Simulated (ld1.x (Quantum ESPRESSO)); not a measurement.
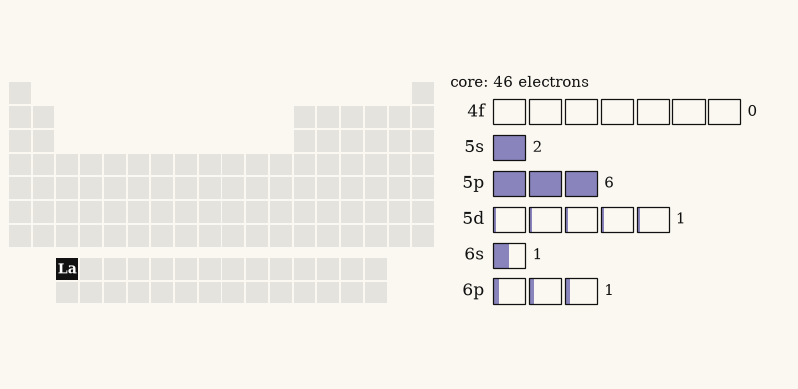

Figure 1. Left, the place of lanthanum in the periodic table; right, the valence shells of the reference configuration: a box for each of the 2l + 1 orbitals, shaded by the share of the shell that is filled, with the electron count at the right.

## La: pseudopotential generation

Lanthanum (La, Z = 57), core [Kr] 4d10, reference valence 4f0 5s2 5p6 5d1 6s1 6p1, valence charge 11. Level asked for: TM potential, PBE, scalar-relativistic, made with ld1.x (Quantum ESPRESSO) 7.5.

### Input
```
 &input
   title='La', zed=57., rel=1, dft='PBE', iswitch=3,
   config='[Xe] 4f0 5d1 6s1 6p1',
   nld=4, rlderiv=3.70, eminld=-5.0, emaxld=5.0, deld=0.02
 /
 &inputp
   pseudotype=2, tm=.true., lloc=-1, rcloc=1.70,
   nlcc=.true., new_core_ps=.true.,
   file_pseudopw='La.UPF', file_wfcaegen='ae.wfc', file_wfcncgen='nc.wfc', file_beta='beta', file_chi='chi'
 /
4
5S  1  0   2.00   0.00  2.70  2.70  0.0
5P  2  1   6.00   0.00  2.60  2.60  0.0
5D  3  2   1.00   0.00  3.40  3.40  0.0
4F  4  3   0.00   0.00  1.10  1.10  0.0
 &test
   configts(1)='4f0 5s2 5p6 5d1 6s1 6p1'
 /
```

Launched with:
```bash
ld1.x < La.in > La.out
```

### Log
```
     Program LD1 v.7.5
     --------------------------- All-electron run ----------------------------

     La
     scalar relativistic calculation

     atomic number is 57.00
     dft =PBE   lsd =0 sic =0 latt =0  beta=0.20 tr2=1.0E-14
     Exchange-correlation= PBE
                           (   1   4   3   4   0   0   0)
     mesh =1253 r(mesh) = 100.17801 a.u. xmin = -7.00 dx = 0.01250
     1 Ry =  13.60569312 eV, c = 137.03599908

     n l     nl                  e(Ry)          e(Ha)          e(eV)
     1 0     1S 1( 2.00)     -2848.3452     -1424.1726    -38753.7105
     2 0     2S 1( 2.00)      -453.4960      -226.7480     -6170.1275
     2 1     2P 1( 6.00)      -406.4424      -203.2212     -5529.9311
     3 0     3S 1( 2.00)       -97.0627       -48.5313     -1320.6053
     3 1     3P 1( 6.00)       -82.0395       -41.0198     -1116.2048
     4 0     4S 1( 2.00)       -19.6669        -9.8334      -267.5812
     4 1     4P 1( 6.00)       -14.7820        -7.3910      -201.1197
     3 2     3D 1(10.00)       -60.4624       -30.2312      -822.6329
     5 0     5S 1( 2.00)        -2.9424        -1.4712       -40.0331
     5 1     5P 1( 6.00)        -1.7266        -0.8633       -23.4911
     4 2     4D 1(10.00)        -7.7150        -3.8575      -104.9678
     4 3     4F 1( 0.00)        -0.4004        -0.2002        -5.4473
     5 2     5D 1( 1.00)        -0.2911        -0.1455        -3.9603
     6 0     6S 1( 1.00)        -0.3147        -0.1574        -4.2819
     6 1     6P 1( 1.00)        -0.1364        -0.0682        -1.8559

     final scf error:  2.0E-15 reached in  24 iterations

     Etot =  -16986.403075 Ry,   -8493.201538 Ha, -231111.787503 eV

     Ekin =   17968.451257 Ry,    8984.225628 Ha,  244473.233694 eV
     Encl =  -41103.900190 Ry,  -20551.950095 Ha, -559247.052149 eV
     Eh   =    6555.155818 Ry,    3277.577909 Ha,   89187.438433 eV
     Exc  =    -406.109959 Ry,    -203.054980 Ha,   -5525.407481 eV

     normalization and overlap integrals

     s(1S/1S) =  1.000000  <r> =   0.0251  <r2> =    0.0009  r(max) =   0.0161
     s(2S/2S) =  1.000000  <r> =   0.1074  <r2> =    0.0136  r(max) =   0.0914
     s(2P/2P) =  1.000000  <r> =   0.0942  <r2> =    0.0108  r(max) =   0.0729
     s(3S/3S) =  1.000000  <r> =   0.2852  <r2> =    0.0929  r(max) =   0.2610
     s(3P/3P) =  1.000000  <r> =   0.2832  <r2> =    0.0930  r(max) =   0.2546
     s(4S/4S) =  1.000000  <r> =   0.6542  <r2> =    0.4826  r(max) =   0.6108
     s(4P/4P) =  1.000000  <r> =   0.6931  <r2> =    0.5459  r(max) =   0.6341
     s(3D/3D) =  1.000000  <r> =   0.2600  <r2> =    0.0797  r(max) =   0.2111
     s(5S/5S) =  1.000000  <r> =   1.5563  <r2> =    2.7188  r(max) =   1.4112
     s(5P/5P) =  1.000000  <r> =   1.7998  <r2> =    3.6666  r(max) =   1.5792
     s(4D/4D) =  1.000000  <r> =   0.7675  <r2> =    0.6830  r(max) =   0.6750
     s(4F/4F) =  1.000000  <r> =   1.1737  <r2> =    1.8409  r(max) =   0.7460
     s(5D/5D) =  1.000000  <r> =   2.9062  <r2> =   10.1188  r(max) =   2.1857
     s(6S/6S) =  1.000000  <r> =   4.3540  <r2> =   21.4133  r(max) =   3.7884
     s(6P/6P) =  1.000000  <r> =   5.7797  <r2> =   38.0162  r(max) =   4.9256

     ------------------------ End of All-electron run ------------------------

     --------------------- Generating NC pseudopotential ---------------------

      Generating local potential from pseudized AE potential:
      Matching radius rcloc =   1.7000

      Local pseudo, rcloc= 1.702 Estimated cut-off energy=     8.51 Ry

      Computing core charge for nlcc:

       r > 1.14 : true rho core
      Core charge pseudized with two Bessel functions
      Integrated core pseudo-charge :  22.86

      Wfc   5S  rcut= 2.670  Using Troullier-Martins method

      Wfc   5P  rcut= 2.604  Using Troullier-Martins method

      Wfc   5D  rcut= 3.428  Using Troullier-Martins method

      Wfc   4F  rcut= 1.113  Using Troullier-Martins method

       Warning: n=2, l=0 expected 1 nodes, found 2
       Setting wfc to zero for this iteration
       (This warning will only be printed once per wavefunction)

     ------------------- End of pseudopotential generation -------------------

     --------------------------- All-electron run ----------------------------

     La
     scalar relativistic calculation

     atomic number is 57.00
     dft =PBE   lsd =0 sic =0 latt =0  beta=0.20 tr2=1.0E-14
     Exchange-correlation= PBE
                           (   1   4   3   4   0   0   0)
     mesh =1253 r(mesh) = 100.17801 a.u. xmin = -7.00 dx = 0.01250
     1 Ry =  13.60569312 eV, c = 137.03599908

     n l     nl                  e(Ry)          e(Ha)          e(eV)
     1 0     1S 1( 2.00)     -2848.3452     -1424.1726    -38753.7105
     2 0     2S 1( 2.00)      -453.4960      -226.7480     -6170.1275
     2 1     2P 1( 6.00)      -406.4424      -203.2212     -5529.9311
     3 0     3S 1( 2.00)       -97.0627       -48.5313     -1320.6053
     3 1     3P 1( 6.00)       -82.0395       -41.0198     -1116.2048
     4 0     4S 1( 2.00)       -19.6669        -9.8334      -267.5812
     4 1     4P 1( 6.00)       -14.7820        -7.3910      -201.1197
     3 2     3D 1(10.00)       -60.4624       -30.2312      -822.6329
     5 0     5S 1( 2.00)        -2.9424        -1.4712       -40.0331
     5 1     5P 1( 6.00)        -1.7266        -0.8633       -23.4911
     4 2     4D 1(10.00)        -7.7150        -3.8575      -104.9678
     4 3     4F 1( 0.00)        -0.4004        -0.2002        -5.4473
     5 2     5D 1( 1.00)        -0.2911        -0.1455        -3.9603
     6 0     6S 1( 1.00)        -0.3147        -0.1574        -4.2819
     6 1     6P 1( 1.00)        -0.1364        -0.0682        -1.8559

     final scf error:  2.0E-15 reached in  24 iterations

     Etot =  -16986.403075 Ry,   -8493.201538 Ha, -231111.787503 eV

     Ekin =   17968.451257 Ry,    8984.225628 Ha,  244473.233694 eV
     Encl =  -41103.900190 Ry,  -20551.950095 Ha, -559247.052149 eV
     Eh   =    6555.155818 Ry,    3277.577909 Ha,   89187.438433 eV
     Exc  =    -406.109959 Ry,    -203.054980 Ha,   -5525.407481 eV

     normalization and overlap integrals

     s(1S/1S) =  1.000000  <r> =   0.0251  <r2> =    0.0009  r(max) =   0.0161
     s(2S/2S) =  1.000000  <r> =   0.1074  <r2> =    0.0136  r(max) =   0.0914
     s(2P/2P) =  1.000000  <r> =   0.0942  <r2> =    0.0108  r(max) =   0.0729
     s(3S/3S) =  1.000000  <r> =   0.2852  <r2> =    0.0929  r(max) =   0.2610
     s(3P/3P) =  1.000000  <r> =   0.2832  <r2> =    0.0930  r(max) =   0.2546
     s(4S/4S) =  1.000000  <r> =   0.6542  <r2> =    0.4826  r(max) =   0.6108
     s(4P/4P) =  1.000000  <r> =   0.6931  <r2> =    0.5459  r(max) =   0.6341
     s(3D/3D) =  1.000000  <r> =   0.2600  <r2> =    0.0797  r(max) =   0.2111
     s(5S/5S) =  1.000000  <r> =   1.5563  <r2> =    2.7188  r(max) =   1.4112
     s(5P/5P) =  1.000000  <r> =   1.7998  <r2> =    3.6666  r(max) =   1.5792
     s(4D/4D) =  1.000000  <r> =   0.7675  <r2> =    0.6830  r(max) =   0.6750
     s(4F/4F) =  1.000000  <r> =   1.1737  <r2> =    1.8409  r(max) =   0.7460
     s(5D/5D) =  1.000000  <r> =   2.9062  <r2> =   10.1188  r(max) =   2.1857
     s(6S/6S) =  1.000000  <r> =   4.3540  <r2> =   21.4133  r(max) =   3.7884
     s(6P/6P) =  1.000000  <r> =   5.7797  <r2> =   38.0162  r(max) =   4.9256

     ------------------------ End of All-electron run ------------------------

     Computing logarithmic derivative in   3.71812

       Warning: n=1, l=0 expected 0 nodes, found 1
       Setting wfc to zero for this iteration
       (This warning will only be printed once per wavefunction)

       Warning: n=2, l=1 expected 0 nodes, found 1
       Setting wfc to zero for this iteration
       (This warning will only be printed once per wavefunction)

       Warning: n=3, l=2 expected 0 nodes, found 1
       Setting wfc to zero for this iteration
       (This warning will only be printed once per wavefunction)

       Warning: n=3, l=1 expected 1 nodes, found 0
       Setting wfc to zero for this iteration
       (This warning will only be printed once per wavefunction)

 %%%%%%%%%%%%%%%%%%%%%%%%%%%%%%%%%%%%%%%%%%%%%%%%%%%%%%%%%%%%%%%%%%%%%%%%%%%%%%
     Error in routine run_pseudo (1):
     Errors in PS-KS equation
 %%%%%%%%%%%%%%%%%%%%%%%%%%%%%%%%%%%%%%%%%%%%%%%%%%%%%%%%%%%%%%%%%%%%%%%%%%%%%%

     stopping ...
```

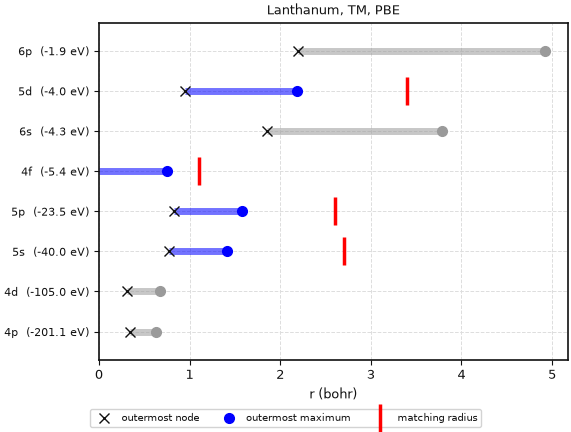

Figure 2. Outer shells of the all-electron reference atom: each bar runs from the outermost node (or the nucleus) to the outermost maximum of u(r); the tick is the radius chosen for the pseudo-wave. Shells without a tick have no pseudo-wave of their own. Levels, nodes and maxima are from ld1.x, scalar-relativistic.

- Radii against the shells: 5s: 2.70 bohr, outside the maximum; 5p: 2.60 bohr, outside the maximum; 4f: 1.10 bohr, outside the maximum; 5d: 3.40 bohr, outside the maximum.

### What the run reported

| quantity | value |
| --- | --- |
| outcome | ended with an error |
| hardware | 1 CPU thread, shared host |
| wall time | 1.7 s |

### What went wrong

The generator stopped with the message “run_pseudo: Errors in PS-KS equation”. In words: the pseudo-atom solver did not find the valence states with the expected number of nodes, which is the usual sign of a ghost state.
